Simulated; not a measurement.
# The 2H-WS2 bilayer (2H stacking) between two gates

Aim: screening and gap of the neutral 2H-WS2 bilayer (2H stacking) between oppositely charged gates.

Main program and level: unnamed code; plane-wave DFT, PBE-D3(BJ), built-in PAW (set soft_1); PAW set soft_1.

## 1. The starting structure

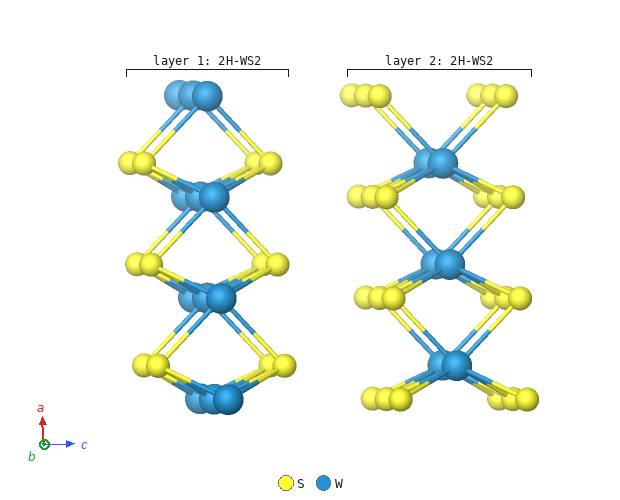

The cell as given, from the side, with the c axis across the page (sulfur yellow, tungsten blue). 3×2×1 cells are drawn. Bonds to atoms that aren't drawn are left out. Some periodic images of atoms are drawn too.

The cell holds 6 atoms: 4 S and 2 W. Cell: a = 3.180 Å, b = 3.180 Å, c = 50.951 Å, α = 90.0°, β = 90.0°, γ = 120.0°. Regions: layer 1: 2H-WS2, 3 atoms (2 S and 1 W); layer 2: 2H-WS2, 3 atoms (2 S and 1 W). Vacuum lies along c.

## 2. Relaxing the slab

The starting cell is a guess, so the in-plane lattice and the atoms are relaxed first, with the slab cut off from its images along the normal.

The input, input.yaml:

```yaml
crystal:
  lattice:
    - [3.18, 0.0, 0.0]
    - [-1.59, 2.753960784, 0.0]
    - [0.0, 0.0, 50.9512404664]
  atoms:
    - { symbol: S, position: [0.3333333333, 0.6666666667, 0.4023454544] }
    - { symbol: W, position: [0.0, 0.0, 0.4364527716] }
    - { symbol: S, position: [0.3333333333, 0.6666666667, 0.4705600887] }
    - { symbol: S, position: [0.0, 0.0, 0.5294399113] }
    - { symbol: W, position: [0.3333333333, 0.6666666667, 0.5635472284] }
    - { symbol: S, position: [0.0, 0.0, 0.5976545456] }
  periodic: [true, true, false]
kpoints:
  mp_grid: { grid: [12, 12, 1] }
hamiltonian:
  xc: pbe
  dispersion: d3bj
  pseudopotentials: { kind: paw, paw: { folder: soft_1 } }
scf:
  occupations: { method: fermi_dirac, width: 0.05 }
  convergence: { dr2_threshold: 1.0e-09 }
relax:
  f_tol: 0.004
  max_steps: 90
  cell: {}
output:
  write_potential: true
  write_density: true
  volumetric_format: npy
```

Run with:

```console
> dft run input.yaml --threads 4 --pin off --max-ram 8192MiB --backend cpu --events-out ev --progress --plain --runs-dir out
```

Numbers of over 12 decimals in the logs are rounded to 6 here.

Output:

```text
Warning: relax.cell: scf.convergence.dr2_threshold = 1e-9 eV is looser than the 1.50734076334e-10 eV advised for a relaxation that steers and ends on the stress (1e-10 eV for each atom of the cell: 6, times the square of relax.cell.stress_2d_tol = 0.05 N/m over 20.0 Å (the atoms' height at the walk's start and 5 Å past either face), 2.506e-2 GPa, over a crystal's default 0.05). What an SCF threshold leaves in a stress goes as its square root, and in the free energy as the threshold itself, and one threshold admits the most on a small cell: [figures from the program's tests cut] Set scf.convergence.dr2_threshold to 1.50734076334e-10 eV or tighter. [rest of the remark cut]
Engine: dft, aarch64-unknown-linux-gnu
Pseudopotentials: kind: paw
Pseudopotential: S, paw, valence charge 6, recommended cutoff 420 eV (normal), soft_1/S.paw
Pseudopotential: W, paw, valence charge 14, recommended cutoff 420 eV (normal), soft_1/W.paw
Functional definition: PBE
  parameter kappa = 0.804
  parameter beta = 0.066725
  exchange = pbe_x(kappa = kappa, mu = beta*pi^2/3)
  correlation = pbe_c(beta = beta)
Crystal: 6 atoms, lattice volume = 446.210 Å³
Basis set: ecut = 420 eV, 8763 PW (Γ), exchange–correlation on 48×48×720 points (8 copies of the dense FFT grid, shifted against one another)
Bands: 32, of which v1, the nominal top of the filled ones, is band 26 counted from 1 (25 counted from 0)
Symmetry: 12 space group operations
Space group: P-3m1 (ITA 164), of the structure as read, at distance tolerance 7.6e-5 Å
k-points: 19 of 144
Non-local potential: S, projectors of the file, l = 0: 2, l = 1: 2, l = 2: 1
Non-local potential: W, projectors of the file, l = 0: 3, l = 1: 2, l = 2: 2, l = 3: 1
PAW form: soft (Blöchl's): semilocal exchange-correlation on the pseudo side does not see the compensation charge
PAW one-centre angular grid: S, 110 points (default); XC on 64 Gauss nodes
PAW one-centre angular grid: W, 590 points (default); XC on 64 Gauss nodes
Initial density: superposition of atomic densities (neutral atoms: chi_scale 0, normalization atom)
Initial wavefunctions: pseudopotential atomic-orbital guess
Functional: x = pbe(κ = 0.804, μ = 0.219515), c = pbe(β = 0.066725)
SCF iter   1: F=—  HF=-24387.035863 eV  |F-HF|=—  |Δ(HF+E_count)|=         —  Δρ=2.34e-2  dr2=3.09e0  ethr=3.10e-3  ⟨swp⟩=14.2  Hψ=4574  notcnv=0
preconditioner: auto → Resta (q_TF=auto, 1.907 Å⁻¹)  ε∞=2.7  [insulator: Δε(μ)=1.188 eV  Ē_g=8.091 eV  σ=0.050 eV  W_gap=1.00  n_scr=30 (ndim 8)  ℏωp=10.5 eV  f_vac=0.727  D(μ)=0.00/eV (n_scr^D=0)  ε∞_Penn≈2.7  vacuum switching on, ρ_ref=4.7e-3 e/Å³]
SCF iter   2: F=—  HF=-24386.432671 eV  |F-HF|=—  |Δ(HF+E_count)|=   6.03e-1  Δρ=1.12e-2  dr2=1.74e0  ethr=3.10e-3  ⟨swp⟩=4.8  Hψ=1737  notcnv=0  defer=16
SCF iter   3: F=—  HF=-24386.256418 eV  |F-HF|=—  |Δ(HF+E_count)|=   1.76e-1  Δρ=8.15e-3  dr2=4.42e-1  ethr=3.10e-3  ⟨swp⟩=3.6  Hψ=1223  notcnv=0  defer=15
SCF iter   4: F=—  HF=-24386.201917 eV  |F-HF|=—  |Δ(HF+E_count)|=   5.45e-2  Δρ=4.02e-3  dr2=1.05e-1  ethr=8.49e-4  ⟨swp⟩=2.5  Hψ=940  notcnv=0  defer=14
SCF iter   5: F=—  HF=-24386.192906 eV  |F-HF|=—  |Δ(HF+E_count)|=   9.01e-3  Δρ=6.04e-4  dr2=1.30e-3  ethr=2.02e-4  ⟨swp⟩=3.4  Hψ=1296  notcnv=0  defer=14
SCF iter   6: F=—  HF=-24386.193696 eV  |F-HF|=—  |Δ(HF+E_count)|=   7.90e-4  Δρ=2.97e-4  dr2=1.94e-3  ethr=2.51e-6  ⟨swp⟩=3.4  Hψ=1476  notcnv=0  defer=14
SCF iter   7: F=—  HF=-24386.193590 eV  |F-HF|=—  |Δ(HF+E_count)|=   1.07e-4  Δρ=1.35e-4  dr2=2.56e-4  ethr=2.51e-6  ⟨swp⟩=2.7  Hψ=906  notcnv=0  defer=14
SCF iter   8: F=—  HF=-24386.193582 eV  |F-HF|=—  |Δ(HF+E_count)|=   7.79e-6  Δρ=4.10e-5  dr2=3.16e-5  ethr=4.92e-7  ⟨swp⟩=2.9  Hψ=1087  notcnv=0  defer=14
SCF iter   9: F=—  HF=-24386.193568 eV  |F-HF|=—  |Δ(HF+E_count)|=   1.38e-5  Δρ=1.64e-5  dr2=2.63e-6  ethr=6.08e-8  ⟨swp⟩=2.5  Hψ=975  notcnv=0  defer=14
SCF iter  10: F=—  HF=-24386.193454 eV  |F-HF|=—  |Δ(HF+E_count)|=   1.14e-4  Δρ=7.50e-6  dr2=5.00e-7  ethr=5.06e-9  ⟨swp⟩=3.3  Hψ=1322  notcnv=0  defer=14
SCF iter  11: F=—  HF=-24386.193454 eV  |F-HF|=—  |Δ(HF+E_count)|=   6.15e-8  Δρ=2.71e-6  dr2=1.30e-7  ethr=9.62e-10  ⟨swp⟩=3.5  Hψ=1400  notcnv=0  defer=14
SCF iter  12: F=—  HF=-24386.193454 eV  |F-HF|=—  |Δ(HF+E_count)|=   1.66e-8  Δρ=9.96e-7  dr2=1.65e-8  ethr=2.49e-10  ⟨swp⟩=2.6  Hψ=850  notcnv=0  defer=14
SCF iter  13: F=-24386.193454 eV  HF=-24386.193454 eV  |F-HF|=5.97e-10  |Δ(HF+E_count)|=   1.02e-9  Δρ=3.39e-7  dr2=7.85e-10  ethr=1.92e-12  ⟨swp⟩=12.7  Hψ=6345  notcnv=0
SCF 1 converged in 13 iterations: F = -24386.193454 eV  dr2 = 7.85e-10
  greatest PAW one-centre occupation: 0.999 electrons in one spin orbital (limit 2), on the W atom at site 4 (counted from 0), in its partial waves of l = 0
relax step   1: F+E_penalty+E_count = -24386.19345414 eV  Δ(F+E_penalty+E_count) = +0.000e0 eV  max|allowed force component| = 2.684e0 eV/Å  Δτ_max = 0.0000 Å  P = -12.912 N/m  Ω = 446.210 Å³  fix = [c, alpha, beta]  reactions: c -0.000 N/m  (13 SCF iters, accepted)
Crystal: 6 atoms, lattice volume = 441.916 Å³
Basis set: ecut = 420 eV, 8535 PW (Γ), exchange–correlation on 48×48×720 points (8 copies of the dense FFT grid, shifted against one another)
Initial density: handed on by an earlier stage of this run
Initial wavefunctions: those handed on with the density
iter 1 solved again at ethr=9.66e-4 eV; its pass at ethr=3.10e-3 eV (dr2=5.02e-1 eV) is discarded
SCF iter   1: F=—  HF=-24387.236601 eV  |F-HF|=—  |Δ(HF+E_count)|=         —  Δρ=8.38e-3  dr2=5.26e-1  ethr=9.66e-4  ⟨swp⟩=2.0  Hψ=5588  notcnv=0
preconditioner: auto → Resta (q_TF=auto, 1.910 Å⁻¹)  ε∞=2.6  [insulator: Δε(μ)=1.366 eV  Ē_g=8.407 eV  σ=0.050 eV  W_gap=1.00  n_scr=30 (ndim 8)  ℏωp=10.6 eV  f_vac=0.740  D(μ)=0.00/eV (n_scr^D=0)  ε∞_Penn≈2.6  vacuum switching on, ρ_ref=5.1e-3 e/Å³]
SCF iter   2: F=—  HF=-24387.167180 eV  |F-HF|=—  |Δ(HF+E_count)|=   6.94e-2  Δρ=4.49e-3  dr2=1.83e-1  ethr=9.66e-4  ⟨swp⟩=4.5  Hψ=1373  notcnv=0  defer=2
SCF iter   3: F=—  HF=-24387.137345 eV  |F-HF|=—  |Δ(HF+E_count)|=   2.98e-2  Δρ=2.32e-3  dr2=1.94e-2  ethr=3.52e-4  ⟨swp⟩=4.2  Hψ=1335  notcnv=0  defer=17
SCF iter   4: F=—  HF=-24387.134152 eV  |F-HF|=—  |Δ(HF+E_count)|=   3.19e-3  Δρ=5.22e-4  dr2=1.61e-3  ethr=3.74e-5  ⟨swp⟩=3.5  Hψ=1292  notcnv=0  defer=17
SCF iter   5: F=—  HF=-24387.134333 eV  |F-HF|=—  |Δ(HF+E_count)|=   1.81e-4  Δρ=2.58e-4  dr2=2.57e-3  ethr=3.09e-6  ⟨swp⟩=4.0  Hψ=1465  notcnv=0  defer=17
SCF iter   6: F=—  HF=-24387.134100 eV  |F-HF|=—  |Δ(HF+E_count)|=   2.32e-4  Δρ=6.00e-5  dr2=2.80e-5  ethr=3.09e-6  ⟨swp⟩=2.6  Hψ=839  notcnv=0  defer=16
[...]
SCF iter   8: F=—  HF=-24387.195150 eV  |F-HF|=—  |Δ(HF+E_count)|=   3.34e-5  Δρ=4.27e-5  dr2=5.36e-6  ethr=2.65e-7  ⟨swp⟩=3.6  Hψ=1327  notcnv=0  defer=8
SCF iter   9: F=—  HF=-24387.195161 eV  |F-HF|=—  |Δ(HF+E_count)|=   1.15e-5  Δρ=7.94e-6  dr2=2.82e-7  ethr=1.03e-8  ⟨swp⟩=3.4  Hψ=1450  notcnv=0  defer=8
SCF iter  10: F=—  HF=-24387.195042 eV  |F-HF|=—  |Δ(HF+E_count)|=   1.19e-4  Δρ=1.18e-6  dr2=8.29e-9  ethr=5.43e-10  ⟨swp⟩=3.4  Hψ=1375  notcnv=0  defer=8
SCF iter  11: F=-24387.195042 eV  HF=-24387.195042 eV  |F-HF|=2.40e-10  |Δ(HF+E_count)|=  3.31e-10  Δρ=2.38e-7  dr2=4.54e-10  ethr=1.92e-12  ⟨swp⟩=11.9  Hψ=6408  notcnv=0
SCF 3 converged in 11 iterations: F = -24387.195042 eV  dr2 = 4.54e-10
relax step   3: F+E_penalty+E_count = -24387.19504209 eV  Δ(F+E_penalty+E_count) = -6.101e-2 eV  max|allowed force component| = 1.395e-1 eV/Å  Δτ_max = 0.1924 Å  P = -0.251 N/m  Ω = 438.842 Å³  energy of the carried Pulay correction = +4.445e-4 eV  fix = [c, alpha, beta]  reactions: c -0.000 N/m  (11 SCF iters, accepted)
[...]
relax step   4: F+E_penalty+E_count = -24387.19311678 eV  Δ(F+E_penalty+E_count) = +1.925e-3 eV  max|allowed force component| = 4.279e-2 eV/Å  Δτ_max = 0.1123 Å  P = +0.198 N/m  Ω = 439.657 Å³  energy of the carried Pulay correction = +3.950e-4 eV  fix = [c, alpha, beta]  (10 SCF iters, rejected (line search))
[...]
relax step   5: F+E_penalty+E_count = -24387.19843320 eV  Δ(F+E_penalty+E_count) = -3.391e-3 eV  max|allowed force component| = 6.978e-3 eV/Å  Δτ_max = 0.0370 Å  P = +0.042 N/m  Ω = 439.587 Å³  energy of the carried Pulay correction = +3.992e-4 eV  fix = [c, alpha, beta]  reactions: c +0.000 N/m  (10 SCF iters, accepted)
[...]
relax step   6: F+E_penalty+E_count = -24387.19850906 eV  Δ(F+E_penalty+E_count) = -7.586e-5 eV  max|allowed force component| = 1.218e-3 eV/Å  Δτ_max = 0.0103 Å  P = -0.000 N/m  Ω = 439.759 Å³  energy of the carried Pulay correction = +3.888e-4 eV  fix = [c, alpha, beta]  reactions: c -0.000 N/m  (9 SCF iters, accepted)
Initial wavefunctions: pseudopotential atomic-orbital guess (no wavefunctions were taken with the density)
iter 1 solved again at ethr=6.07e-7 eV; its pass at ethr=3.10e-3 eV (dr2=3.16e-4 eV) is discarded
SCF iter   1: F=—  HF=-24387.198211 eV  |F-HF|=—  |Δ(HF+E_count)|=         —  Δρ=1.24e-5  dr2=1.20e-7  ethr=6.07e-7  ⟨swp⟩=6.6  Hψ=8157  notcnv=0
eigensolver tolerance schedule: the retry pair's looser diagonalisation over-reported the residual by 2622.49 of it (diagonalisation noise at 1.06 of the residual, at the tolerance the schedule requests for it); recorded, not acted on — ethr = c·dr2/N_el stays at c = 1.0e-1
preconditioner: auto → Resta (q_TF=auto, 1.911 Å⁻¹)  ε∞=2.6  [insulator: Δε(μ)=1.353 eV  Ē_g=8.430 eV  σ=0.050 eV  W_gap=1.00  n_scr=30 (ndim 8)  ℏωp=10.6 eV  f_vac=0.745  D(μ)=0.00/eV (n_scr^D=0)  ε∞_Penn≈2.6  vacuum switching on, ρ_ref=5.2e-3 e/Å³]
SCF iter   2: F=—  HF=-24387.198056 eV  |F-HF|=—  |Δ(HF+E_count)|=   1.55e-4  Δρ=6.36e-6  dr2=5.88e-8  ethr=2.31e-10  ⟨swp⟩=5.9  Hψ=2450  notcnv=0
SCF iter   3: F=—  HF=-24387.198056 eV  |F-HF|=—  |Δ(HF+E_count)|=   2.71e-8  Δρ=3.13e-6  dr2=2.34e-8  ethr=1.13e-10  ⟨swp⟩=3.4  Hψ=1260  notcnv=0
SCF iter   4: F=—  HF=-24387.198056 eV  |F-HF|=—  |Δ(HF+E_count)|=   5.85e-9  Δρ=7.74e-7  dr2=1.96e-9  ethr=4.50e-11  ⟨swp⟩=2.8  Hψ=1025  notcnv=0
SCF iter   5: F=-24387.198056 eV  HF=-24387.198056 eV  |F-HF|=7.46e-10  |Δ(HF+E_count)|=  5.97e-10  Δρ=2.59e-7  dr2=8.69e-10  ethr=1.92e-12  ⟨swp⟩=17.8  Hψ=5996  notcnv=0
SCF 7 converged in 5 iterations: F = -24387.198056 eV  dr2 = 8.69e-10
relax step   7: F+E_penalty+E_count = -24387.19805599 eV  Δ(F+E_penalty+E_count) = +4.531e-4 eV  max|allowed force component| = 1.228e-3 eV/Å  Δτ_max = 0.0000 Å  P = +0.007 N/m  Ω = 439.759 Å³  fix = [c, alpha, beta]  reactions: c +0.000 N/m  stress off target by 6.70e-3 N/m on what of the cell is left free  SCF on the basis re-selected at this cell (its energy is not comparable with the rows above)  (5 SCF iters)
basis re-selected at this cell: Δ(F+E_penalty+E_count) = +4.531e-4 eV, ΔP = +0.007 N/m vs the last step (what re-selecting the basis moved, of the pressure what is left beyond the Pulay correction that the steps carried, after the strain that the cell walked since its last selection, with what the two solves' SCF thresholds leave and, on support functions, any second-order correction that the steps lacked; it is no m [...]
WARN: The output density's exchange-correlation potential varies sharply where the density is thin. Do not read a vacuum level from v_tot or v_xc, or from such a field of the output density. On a cell that repeats whose density bears no net charge and no dipole along the vacuum's axis use v_es (v_loc + v_h of the components); under efield.dipole_correction with no amplitude use v_es + v_field, which holds any externa [...]
SCF converged after 5 iterations
Free energy (F): -24387.198056 eV
Harris-Foulkes:  -24387.198056 eV  (|F-HF|=7.46e-10)
Internal energy: -24387.198056 eV  (E = F + TS)
E sigma→0 (E₀):  -24387.198056 eV
Entropy (-TS):   -0.000000 eV (-0.000 meV/atom)
Fermi energy:    -4.632033 eV
--- Per-component energies (eV) ---
  E_band       = -1244.912698
  E_kinetic    = 1269.318402
  E_local      = -257541.133718  (includes V_loc(G=0)·N_el)
  E_nonlocal   = 87.688624
  E_hartree    = 128048.545660
  E_xc         = -892.236445
  E_vxc        = -795.329485  (∫ρ·V_xc dr)
  E_paw        = -19589.427428  (= ΣΔE_a)
  E_vpaw       = -362.556021  (= ΣTr[D̂ρ^β])
  E_aug_tail   = 0.000309  (compensation charges beyond the density's cutoff)
  E_ewald      = 124232.263199
  E_disp       = -2.216659  (pairwise vdW)
  E_smearing   = -0.000000  (= −TS)
  E_closure    = -0.000000  (closes the sum)
  Σ components = -24387.198056   (vs F -24387.198056, Δ=0.00e0)
--- Forces (eV/Å), atoms counted from 1 ---
  atom   1  S      0.00000000    -0.00000000     0.00071705
  atom   2  W      0.00000000     0.00000000    -0.00122804
  atom   3  S     -0.00000000    -0.00000000    -0.00083739
  atom   4  S     -0.00000000     0.00000000     0.00083739
  atom   5  W      0.00000000    -0.00000000     0.00122804
  atom   6  S      0.00000000     0.00000000    -0.00071705
  max |Σ_I F_I| component: 4.63e-18 eV/Å
--- 2D stress c σ (N/m, compression-positive) ---
        0.006703      -0.000000       0.000000
       -0.000000       0.006703       0.000000
        0.000000       0.000000       0.000000
  P = ½ c Tr σ = 0.0067 N/m
--- Band table (eV; the first three rows and the last of 19) ---
  k-point 0: bands = [... 22 lower, -7.2435, -7.2435, -6.0153, -5.2656, -2.7676, -2.7676, -2.7497, -2.7497, ... 2 higher]
  k-point 1: bands = [... 22 lower, -7.2021, -6.8949, -6.0337, -5.4332, -2.8986, -2.8661, -2.8528, -2.7971, ... 2 higher]
  k-point 2: bands = [... 22 lower, -7.2872, -6.8880, -6.1914, -5.9493, -3.4189, -3.1239, -3.0235, -2.8813, ... 2 higher]
  k-point 18: bands = [... 22 lower, -8.0861, -8.0861, -5.7590, -5.6387, -3.7590, -3.7590, -2.7659, -2.0896, ... 2 higher]
  the weakly bound empty levels are not read free of the cell's end (no_gap_told)
--- Relaxed structure (6 steps of the walk, 5 accepted, 1 SCFs on fresh bases) ---
  F+E_penalty+E_count = -24387.19805599 eV   max|allowed force component| = 1.228e-3 eV/Å   (the final SCF, on the basis selected at the relaxed cell)
  cell:  # Å, volume = 439.7591 Å³
    - [3.156928, 0, 0]
    - [-1.578464, 2.733980, 0]
    - [0, 0, 50.9512404664]
  atoms:
    - { symbol: S, position: [0.333333, 0.666667, 0.409376] }
    - { symbol: W, position: [1.1544013388509193e-17, -5.0885221963063406e-17, 0.440318] }
    - { symbol: S, position: [0.333333, 0.666667, 0.471223] }
    - { symbol: S, position: [8.858861037559246e-18, -5.088522196306341e-17, 0.528777] }
    - { symbol: W, position: [0.333333, 0.666667, 0.559682] }
    - { symbol: S, position: [5.082887016134838e-18, -5.088522196306341e-17, 0.590624] }
```

The job ended after 46 s (4 threads of Arm Neoverse V1, shared host; peak memory 0.92 GiB; 3 min of CPU time).

The steps of the relaxation:

```tsv
step	energy less that of the first step (eV)	largest force component (eV/Å)	volume (Å³)
1	0.0000	2.6837	446.21
2	-0.9406	0.6426	441.92
3	-1.0016	0.1395	438.84
4	-0.9997	0.0428	439.66
5	-1.0050	0.0070	439.59
6	-1.0051	0.0012	439.76
7*	-1.0046	0.0012	439.76
```

Relaxation steps marked * repeat the geometry before them on a plane-wave basis chosen anew for their cell, so energy and pressure can jump there. Relaxation step 4 was tried and not accepted.

The run keeps the 12 symmetry operations that it works with, so distortions that break them were not tested.

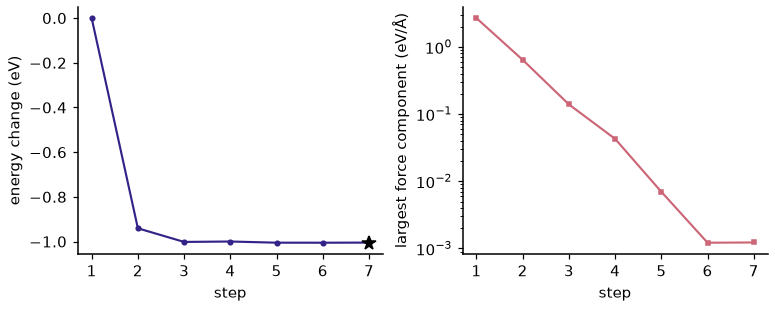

Energy and largest force along the relaxation. Stars mark steps on a basis chosen anew.

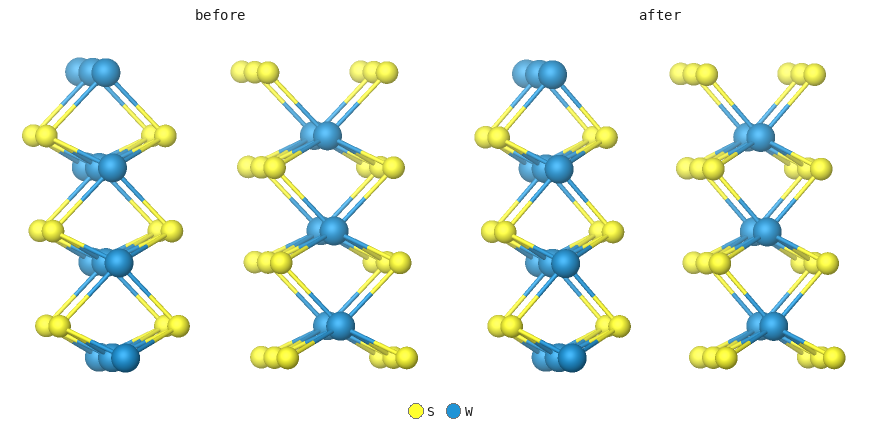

The structure before and after the relaxation, drawn at the same scale. Bonds to atoms that aren't drawn are left out.

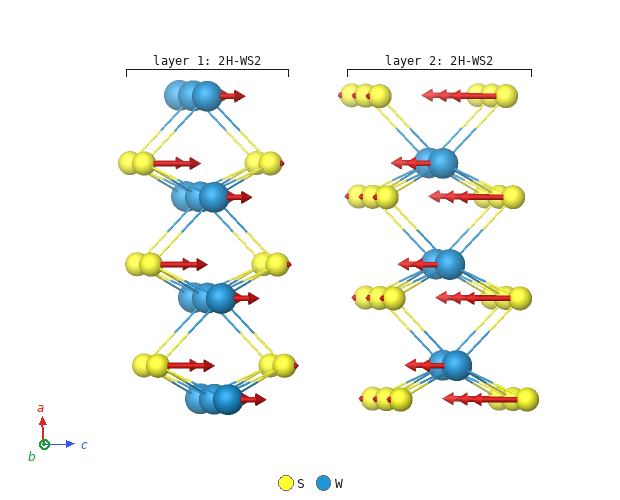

Displacements in the relaxation, exaggerated, measured against the changing cell; the longest in the cell stands for 0.36 Å. Bonds to atoms that aren't drawn are left out. 3×2×1 cells are drawn. Some periodic images of atoms are drawn too.

```tsv
cell as run	before	after	change
a (Å)	3.180	3.157	-0.7 %
b (Å)	3.180	3.157	-0.7 %
```

The atoms that moved most (Å, along periodic axes as changes of fractional coordinates times the final cell, across vacuum about the mean position):

```tsv
atom	dx	dy	dz	length
S6	0.000	0.000	-0.358	0.358
S1	0.000	0.000	0.358	0.358
W2	0.000	0.000	0.197	0.197
W5	0.000	0.000	-0.197	0.197
S4	0.000	0.000	-0.034	0.034
S3	0.000	0.000	0.034	0.034
```

The relaxed structure:

```xyz
6
Lattice="3.1569 0.0000 0.0000 -1.5785 2.7340 0.0000 0.0000 0.0000 50.9512" Properties=species:S:1:pos:R:3
S     0.0000    1.8227   20.8582
W     0.0000    0.0000   22.4348
S     0.0000    1.8227   24.0094
S     0.0000    0.0000   26.9419
W     0.0000    1.8227   28.5165
S     0.0000    0.0000   30.0930
```

The lattice constant a goes from 3.180 to 3.157 Å.

[end of part 1 of 3]

[Logs are printed without paths, hosts, clocks, repeated set-up lines and the standing remarks that a program may print on its own settings, such as how far it seeks lower states.]

[Hosts, paths, dates, database ids (printed as entryN), source tags and the programs' standing remarks are cut or masked in the printed files.]

[Maps of the electrostatic potential energy from the program leave out the sawtooth potential of an applied field or a dipole correction, so their vacuum need not be flat; planar profiles and work functions include it.]
